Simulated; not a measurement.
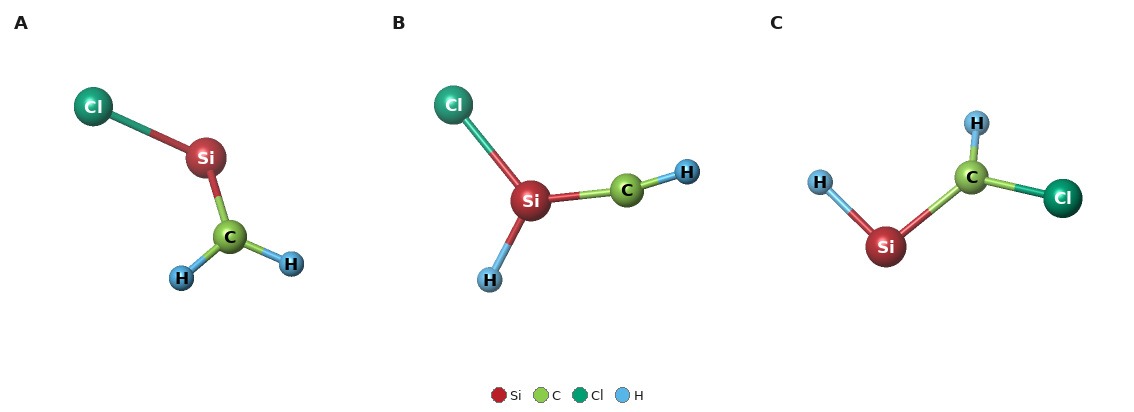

3 stationary structures of one formula. Charge 0, doublet. Geometries: PBE-D4/def2-SVP. Electronic energies: PBE-D4/def2-SVP, without zero-point energy. No frequency run is at hand to confirm each as a minimum.

Rank them by energy, lowest first.

A is lowest (C1); B lies 1.120 eV above it (Cs), C lies 1.518 eV above it (C1).

Run times: 3 timed runs behind this (inputs of 5 atoms) needed 17 to 31 s of wall time each, on 2 threads of AMD EPYC 7B13. The hosts were shared, and the program was a development build.
